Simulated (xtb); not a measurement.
Energy and gradient calculation of CH₄FNSSi

The run: energy and gradient calculation of CH₄FNSSi. Method and program: GFN0-xTB (xtb 6.7.1).

The geometry was optimised with GFN2-xTB.

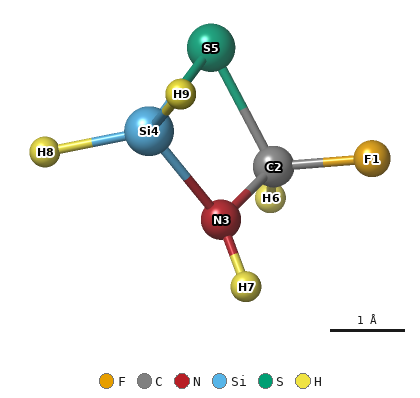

The input geometry (ball-and-stick view, seen at a tilt; atoms are numbered from 1 in the order of the input).

Results in brief:

```json
{"quantity": "outcome", "value": "converged"}
{"quantity": "electrons treated", "value": "30"}
{"quantity": "total energy", "value": "−16.254942 hartree"}
{"quantity": "dispersion energy", "value": "−0.002531 hartree"}
{"quantity": "basis functions", "value": "40"}
{"quantity": "largest force", "value": "1.619 eV/Å"}
{"quantity": "HOMO", "value": "−11.29 eV"}
{"quantity": "LUMO", "value": "−6.99 eV"}
{"quantity": "dipole moment", "value": "4.09 D"}
{"quantity": "hardware", "value": "1 thread of Intel Xeon @ 2.90GHz (Ice Lake), 16 GiB of memory available, shared host"}
{"quantity": "peak memory", "value": "0.071 GiB"}
```

Input (input.xyz):
```
9

F      0.00161     2.09244     0.51455
C      0.22473     1.07200    -0.37570
N      0.75871    -0.07727     0.25201
Si    -0.52816    -1.21998     0.17900
S     -1.33503     0.38791    -1.02624
H      0.84725     1.50075    -1.17016
H      1.57772     0.02706     0.82788
H     -0.15582    -2.38183    -0.60844
H     -1.30250    -1.44747     1.38999
```

File .CHRG:
```
0
```

File .UHF:
```
0
```

Launch command:
```bash
xtb --gfn 0 --grad -P 1 -- input.xyz > xtb.out 2> xtb.err
```

Log:
```
* xtb version 6.7.1
   ID    Z sym.   atoms
    1    9 F      1
    2    6 C      2
    3    7 N      3
    4   14 Si     4
    5   16 S      5
    6    1 H      6-9

           -------------------------------------------------
          |                Calculation Setup                |
           -------------------------------------------------

          program call               : xtb --gfn 0 --grad -P 1 -- input.xyz
          coordinate file            : input.xyz
          omp threads                :                     1

molecular fragmentation (1/2 indicates fragments):
111112112
# atoms in fragment 1/2:     7     2
 fragment masses (1/2) :      107.18        2.02
CMA distance (Bohr)    :   0.764
constraining FC (au)   :  0.0500

           -------------------------------------------------
          |                 G F N 0 - x T B                 |
           -------------------------------------------------

      * Hamiltonian:
        H0-scaling (s, p, d)           2.000000    2.486800    2.270000
        zeta-weighting                 1.000000
      * Dispersion:
        s8                             2.850000
        a1                             0.800000
        a2                             4.600000
        s9                             0.000000
      * Repulsion:
        kExp                           1.500000
        rExp                           1.000000
      * Coulomb:
        alpha                          0.000000
        third order                    atomic
        anisotropic                    false
      * Polar bond correction:
        rad-shift                      0.053700
        strength                      -0.012900
        en-exp                         3.484700
        en-scale                       0.509700

          ...................................................
          :                      SETUP                      :
          :.................................................:
          :  # basis functions                  40          :
          :  # atomic orbitals                  38          :
          :  # shells                           20          :
          :  # electrons                        30          :
          :  electronic temp.          300.0000000     K    :
          :  accuracy                    1.0000000          :
          :  -> integral cutoff          0.2500000E+02      :
          :  -> integral neglect         0.1000000E-07      :
          ...................................................
  Checking positiv definite overlap ...  done.

         #    Occupation            Energy/Eh            Energy/eV
      -------------------------------------------------------------
         1        2.0000           -0.8142895             -22.1579
       ...           ...                  ...                  ...
         9        2.0000           -0.4780018             -13.0071
        10        2.0000           -0.4719056             -12.8412
        11        2.0000           -0.4413103             -12.0087
        12        2.0000           -0.4373432             -11.9007
        13        2.0000           -0.4308185             -11.7232
        14        2.0000           -0.4270351             -11.6202
        15        2.0000           -0.4149663             -11.2918 (HOMO)
        16                         -0.2569483              -6.9919 (LUMO)
        17                         -0.2281545              -6.2084
        18                         -0.1826040              -4.9689
        19                         -0.1761030              -4.7920
        20                         -0.1537051              -4.1825
       ...                                ...                  ...
        38                          0.8707081              23.6932
      -------------------------------------------------------------
                  HL-Gap            0.1580180 Eh            4.2999 eV
             Fermi-level            0.0000000 Eh            0.0000 eV

 EHT (total)                   0 d,  0 h,  0 min,  0.002 sec
 EHT setup                      ...        0 min,  0.000 sec (  2.076%)
 Coordination number            ...        0 min,  0.000 sec (  0.826%)
 EEQ model density              ...        0 min,  0.000 sec (  0.871%)
 D4 Dispersion                  ...        0 min,  0.000 sec (  3.167%)
 Integral evaluation            ...        0 min,  0.001 sec ( 31.772%)
 Cholesky factorization         ...        0 min,  0.000 sec (  1.054%)
 Zeroth order Hamiltonian       ...        0 min,  0.000 sec ( 10.402%)
 Gradient calculation           ...        0 min,  0.001 sec ( 46.257%)

         :::::::::::::::::::::::::::::::::::::::::::::::::::::
         ::                     SUMMARY                     ::
         :::::::::::::::::::::::::::::::::::::::::::::::::::::
         :: total energy             -16.254942073770 Eh    ::
         :: gradient norm              0.045936769034 Eh/a0 ::
         :: HOMO-LUMO gap              4.299888574183 eV    ::
         ::.................................................::
         :: H0 energy                -16.219934657896 Eh    ::
         :: repulsion energy           0.120826061199 Eh    ::
         :: electrostat energy        -0.129357214082 Eh    ::
         :: -> Gsolv                   0.000000000000 Eh    ::
         ::    -> Gsasa                0.000000000000 Eh    ::
         ::    -> Gshift               0.000000000000 Eh    ::
         :: dispersion energy         -0.002530558992 Eh    ::
         :: short-range corr.         -0.023945703999 Eh    ::
         :: add. restraining           0.000000000000 Eh    ::
         :: total charge               0.000000000000 e     ::
         :::::::::::::::::::::::::::::::::::::::::::::::::::::

           -------------------------------------------------
          |                Property Printout                |
           -------------------------------------------------

    * Orbital Energies and Occupations

         #    Occupation            Energy/Eh            Energy/eV
      -------------------------------------------------------------
         1        2.0000           -0.8142895             -22.1579
       ...           ...                  ...                  ...
         3        2.0000           -0.6900507             -18.7772
         4        2.0000           -0.5989669             -16.2987
         5        2.0000           -0.5885872             -16.0163
         6        2.0000           -0.5589464             -15.2097
         7        2.0000           -0.5121877             -13.9373
         8        2.0000           -0.4997694             -13.5994
         9        2.0000           -0.4780018             -13.0071
        10        2.0000           -0.4719056             -12.8412
        11        2.0000           -0.4413103             -12.0087
        12        2.0000           -0.4373432             -11.9007
        13        2.0000           -0.4308185             -11.7232
        14        2.0000           -0.4270351             -11.6202
        15        2.0000           -0.4149663             -11.2918 (HOMO)
        16                         -0.2569483              -6.9919 (LUMO)
        17                         -0.2281545              -6.2084
        18                         -0.1826040              -4.9689
        19                         -0.1761030              -4.7920
        20                         -0.1537051              -4.1825
        21                         -0.1147230              -3.1218
        22                         -0.1011888              -2.7535
        23                         -0.0944590              -2.5704
        24                         -0.0575489              -1.5660
        25                         -0.0527933              -1.4366
        26                         -0.0365498              -0.9946
       ...                                ...                  ...
        38                          0.8707081              23.6932
      -------------------------------------------------------------
                  HL-Gap            0.1580180 Eh            4.2999 eV
             Fermi-level            0.0000000 Eh            0.0000 eV

     #   Z          covCN         q      C6AA      α(0)
     1   9 F        0.797    -0.258    11.900     3.974
     2   6 C        3.892     0.551    14.849     5.546
     3   7 N        2.765    -1.067    54.054    11.008
     4  14 Si       3.843     0.625   132.874    21.281
     5  16 S        2.030    -0.117   143.317    20.184
     6   1 H        0.924     0.002     3.021     2.718
     7   1 H        0.860     0.410     0.461     1.064
     8   1 H        0.921    -0.071     4.637     3.368
     9   1 H        0.920    -0.076     4.800     3.426

 Mol. C6AA /au·bohr⁶  :       1984.773904
 Mol. C8AA /au·bohr⁸  :      74155.472728
 Mol. α(0) /au        :         72.569705

Wiberg/Mayer (AO) data.
largest (>0.10) Wiberg bond orders for each atom

 ---------------------------------------------------------------------------
     #   Z sym  total        # sym  WBO       # sym  WBO       # sym  WBO
 ---------------------------------------------------------------------------
     1   9 F    1.009 --     2 C    0.885
     2   6 C    3.837 --     3 N    1.006     5 S    0.968     6 H    0.962
                             1 F    0.885
     3   7 N    3.016 --     2 C    1.006     4 Si   0.973     7 H    0.953
     4  14 Si   3.773 --     3 N    0.973     5 S    0.967     9 H    0.892
                             8 H    0.891
     5  16 S    2.047 --     2 C    0.968     4 Si   0.967
     6   1 H    1.017 --     2 C    0.962
     7   1 H    0.975 --     3 N    0.953
     8   1 H    0.927 --     4 Si   0.891
     9   1 H    0.929 --     4 Si   0.892
 ---------------------------------------------------------------------------

Topologies differ in total number of bonds
Writing topology from bond orders to xtbtopo.mol

 dipole moment from electron density (au)
     X       Y       Z
   0.8781  -1.2365   0.5343  total (Debye):    4.087

           -------------------------------------------------
          | TOTAL ENERGY              -16.254942073770 Eh   |
          | GRADIENT NORM               0.045936769034 Eh/α |
          | HOMO-LUMO GAP               4.299888574183 eV   |
           -------------------------------------------------

------------------------------------------------------------------------
------------------------------------------------------------------------
 total:
 *  cpu-time:     0 d,  0 h,  0 min,  0.011 sec
 * ratio c/w:     1.000 speedup
 SCF:
 *  cpu-time:     0 d,  0 h,  0 min,  0.003 sec
 * ratio c/w:     1.000 speedup
```

Standard error:
```
normal termination of xtb
```
